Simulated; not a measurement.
## CHO: geometry relaxation

- system: CHO, multiplicity 2
- method: r2SCAN/def2-SVP, UKS

Figures and captions count atoms from 1; the log counts them from 0 in places.

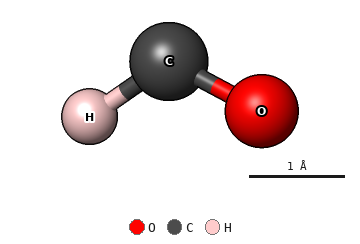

Figure 1. The input geometry (ball-and-stick view, seen at an oblique angle). Bond lengths as drawn: C–H 1.10 Å and C–O 1.23 Å.

### Results in brief

```csv
quantity,value
outcome,converged
total energy,−113.703699 hartree
basis functions,33
largest force,0.000 eV/Å
⟨S²⟩,0.754
SCF solution under orbital rotations,stable
dipole moment,1.52 D
hardware,"1 thread of Arm Neoverse V2, 24 GiB of memory available, shared host"
wall time,6.6 s
peak memory,0.12 GiB
```

### The input
```yaml
crystal:
  periodic: [false, false, false]
  atoms:
    - {symbol: O, position_ang: [-0.789500, 0.780400, 1.703800]}
    - {symbol: C, position_ang: [-0.128300, 1.442100, 0.910400]}
    - {symbol: H, position_ang: [-0.262400, 2.525000, 0.778500]}
basis:
  gaussian:
    orbitals: def2-SVP
magnetization:
  spin_polarized: true
  initial_magnetization: 1
hamiltonian:
  xc: {name: r2SCAN}
relax: {}
```

Launched with:
```bash
dft run run.yaml --threads 1 --pin off --max-ram 3480MiB --events-out events.jsonl --progress --plain --runs-dir runs
```

### What the program printed
```
The last accepted step is kept in runs//last_step.txt (removed where the run ends without a failure and the disk answers)
Functional definition: r2SCAN
  name "r2SCAN"
  parameter k0 = 0.174
  parameter k1 = 0.065
  parameter a1 = 4.9479
  exchange = r2scan_x(k0 = k0, k1 = k1, a1 = a1)
  correlation = r2scan_c
359 factors; their error is unknown
mean field evaluation 1: about -3092.4341 eV, gradient 2.0e1 eV
mean field evaluation 2: about -3085.5621 eV, gradient 4.6e1 eV
mean field evaluation 4: about -3093.9200 eV, gradient 9.2e-1 eV
mean field evaluation 8: about -3093.9138 eV, gradient 2.6e-2 eV
mean field evaluation 16: about -3093.9138 eV, gradient 2.7e-5 eV
mean field -3093.91379746 eV, -113.6992349265 hartree, gradient 2.7e-5 eV, S^2 0.753406; 0 other end points of the search recorded, 0 dependent functions left out
the calculation of the forces begins
reference -3093.91380252 eV, -113.6992351125 hartree; 8, 7 occupied and 25, 26 virtual orbitals, 359 factors
relax step   1: F+E_penalty+E_count = -3093.91379746 eV  Δ(F+E_penalty+E_count) = +0.000e0 eV  max|allowed force component| = 3.025e0 eV/Å  Δτ_max = 0.0000 Å  (31 SCF iters, accepted)
these checks for a lower state are left out or cut short: starts, cluster_reference, orbital_swaps, neighbouring_geometries, increment
359 factors; their error is unknown
mean field -3094.02655293 eV, -113.7033786137 hartree, gradient 2.6e-5 eV, S^2 0.753435; 0 other end points of the search recorded, 0 dependent functions left out
the calculation of the forces begins
reference -3094.02655801 eV, -113.7033788004 hartree; 8, 7 occupied and 25, 26 virtual orbitals, 359 factors
relax step   2: F+E_penalty+E_count = -3094.02655293 eV  Δ(F+E_penalty+E_count) = -1.128e-1 eV  max|allowed force component| = 8.133e-1 eV/Å  Δτ_max = 0.0217 Å  (35 SCF iters, accepted)
these checks for a lower state are left out or cut short: starts, cluster_reference, orbital_swaps, neighbouring_geometries, increment
359 factors; their error is unknown
mean field evaluation 32: about -3094.0351 eV, gradient 2.5e-5 eV
mean field -3094.03510153 eV, -113.7036927687 hartree, gradient 2.5e-5 eV, S^2 0.753557; 0 other end points of the search recorded, 0 dependent functions left out
the calculation of the forces begins
reference -3094.03510663 eV, -113.7036929564 hartree; 8, 7 occupied and 25, 26 virtual orbitals, 359 factors
relax step   3: F+E_penalty+E_count = -3094.03510153 eV  Δ(F+E_penalty+E_count) = -8.549e-3 eV  max|allowed force component| = 6.789e-2 eV/Å  Δτ_max = 0.0117 Å  (34 SCF iters, accepted)
these checks for a lower state are left out or cut short: starts, cluster_reference, orbital_swaps, neighbouring_geometries, increment
359 factors; their error is unknown
mean field -3094.03523264 eV, -113.7036975872 hartree, gradient 2.1e-5 eV, S^2 0.753569; 0 other end points of the search recorded, 0 dependent functions left out
the calculation of the forces begins
reference -3094.03523775 eV, -113.7036977749 hartree; 8, 7 occupied and 25, 26 virtual orbitals, 359 factors
relax step   4: F+E_penalty+E_count = -3094.03523264 eV  Δ(F+E_penalty+E_count) = -1.311e-4 eV  max|allowed force component| = 1.960e-2 eV/Å  Δτ_max = 0.0022 Å  (28 SCF iters, accepted)
these checks for a lower state are left out or cut short: starts, cluster_reference, orbital_swaps, neighbouring_geometries, increment
359 factors; their error is unknown
mean field -3094.03520719 eV, -113.7036966520 hartree, gradient 1.4e-5 eV, S^2 0.753545; 0 other end points of the search recorded, 0 dependent functions left out
the calculation of the forces begins
reference -3094.03521230 eV, -113.7036968398 hartree; 8, 7 occupied and 25, 26 virtual orbitals, 359 factors
relax step   5: F+E_penalty+E_count = -3094.03520719 eV  Δ(F+E_penalty+E_count) = +2.545e-5 eV  max|allowed force component| = 3.853e-2 eV/Å  Δτ_max = 0.0026 Å  (36 SCF iters, rejected (line search))
these checks for a lower state are left out or cut short: starts, cluster_reference, orbital_swaps, neighbouring_geometries, increment
359 factors; their error is unknown
mean field -3094.03525520 eV, -113.7036984162 hartree, gradient 1.5e-5 eV, S^2 0.753560; 0 other end points of the search recorded, 0 dependent functions left out
the calculation of the forces begins
reference -3094.03526031 eV, -113.7036986039 hartree; 8, 7 occupied and 25, 26 virtual orbitals, 359 factors
relax step   6: F+E_penalty+E_count = -3094.03525520 eV  Δ(F+E_penalty+E_count) = -2.256e-5 eV  max|allowed force component| = 6.328e-5 eV/Å  Δτ_max = 0.0011 Å  (28 SCF iters, accepted)
359 factors; their error is unknown
mean field evaluation 64: about -3094.0353 eV, gradient 2.1e-2 eV
```

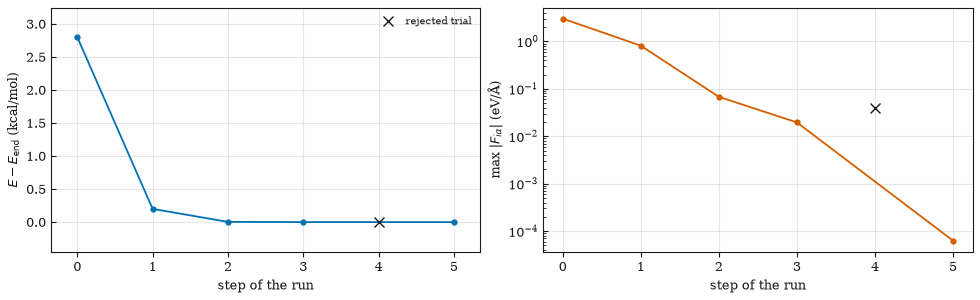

Figure 2. Progress of the relaxation, step by step (the first geometry is step 0 here and step 1 in the log).

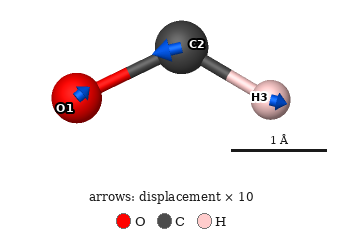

Figure 3. The starting structure with the displacements as blue arrows, magnified 10 times (ball-and-stick view, seen at a tilt). The two geometries are laid on each other by the best rigid fit. After 5 geometry steps the energy has fallen by 2.80 kcal/mol. The largest force component goes from 3 to under 0.0001 eV/Å. The line search rejected the trial step at point 4 (counted from 0) and went back. The atom that moves furthest after the best rigid fit is C2 (0.032 Å). Largest moves by element: C 0.032 Å, O 0.018 Å, H 0.018 Å. Distances before and after: O1–C2 1.227 → 1.177 Å, C2–H3 1.099 → 1.140 Å. (Atoms are counted from 1 in the order of the input.)

```
mean field -3094.03525520 eV, -113.7036984162 hartree, gradient 1.5e-5 eV, S^2 0.753560; 1 other end points of the search recorded, 0 dependent functions left out
the calculation of the forces begins
reference -3094.03526031 eV, -113.7036986039 hartree; 8, 7 occupied and 25, 26 virtual orbitals, 359 factors
Total energy: -3094.03526031 eV, -113.7036986039 hartree
Atom 0 at    -0.777552     0.785974     1.690998 Å, force     0.000016    -0.000063    -0.000000 eV/Å
Atom 1 at    -0.141825     1.419195     0.928884 Å, force    -0.000060     0.000059     0.000043 eV/Å
Atom 2 at    -0.260823     2.542331     0.772818 Å, force     0.000044     0.000004    -0.000043 eV/Å
Dipole moment:     0.040767     0.294122    -0.109863 e Å
```

### Trajectory as extended XYZ (Å, eV, eV/Å), 6 frames, from step=1 to step=6
```
3
Properties=species:S:1:pos:R:3:forces:R:3 step=1 energy=-3093.91380
O    -0.7895    0.7804    1.7038    2.1497   2.0928  -2.5654
C    -0.1283    1.4421    0.9104   -2.0700  -3.0248   2.7132
H    -0.2624    2.5250    0.7785   -0.0797   0.9320  -0.1478
3
Properties=species:S:1:pos:R:3:forces:R:3 step=2 energy=-3094.02655
O    -0.7796    0.7918    1.6916    0.4348   0.3401  -0.4989
C    -0.1367    1.4260    0.9224   -0.4320  -0.8133   0.6100
H    -0.2639    2.5297    0.7788   -0.0028   0.4731  -0.1112
3
Properties=species:S:1:pos:R:3:forces:R:3 step=3 energy=-3094.03510
O    -0.7776    0.7885    1.6904   -0.0331  -0.0679   0.0480
C    -0.1405    1.4185    0.9278    0.0173   0.0291  -0.0236
H    -0.2621    2.5404    0.7745    0.0158   0.0387  -0.0245
3
Properties=species:S:1:pos:R:3:forces:R:3 step=4 energy=-3094.03523
O    -0.7778    0.7867    1.6910    0.0102  -0.0048  -0.0086
C    -0.1411    1.4186    0.9283   -0.0196   0.0144   0.0153
H    -0.2614    2.5422    0.7734    0.0094  -0.0096  -0.0067
3
Properties=species:S:1:pos:R:3:forces:R:3 step=5 energy=-3094.03521 accepted=F
O    -0.7772    0.7853    1.6908   -0.0265  -0.0103   0.0279
C    -0.1427    1.4201    0.9295    0.0385  -0.0163  -0.0330
H    -0.2602    2.5421    0.7723   -0.0120   0.0266   0.0051
3
Properties=species:S:1:pos:R:3:forces:R:3 step=6 energy=-3094.03525
O    -0.7776    0.7860    1.6910    0.0000  -0.0001   0.0000
C    -0.1418    1.4192    0.9289   -0.0001   0.0001   0.0000
H    -0.2608    2.5423    0.7728    0.0000   0.0000   0.0000
```

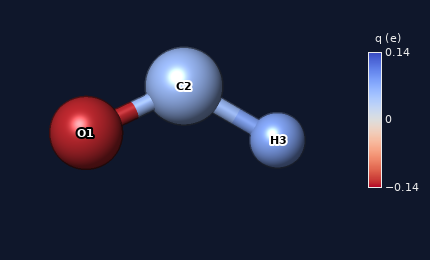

Figure 4. Mulliken charges, as the colour of each atom (ball-and-stick view, seen at a tilt; atoms are numbered from 1 in the order of the input). By element: O −0.13, C +0.06 and H +0.08 e.
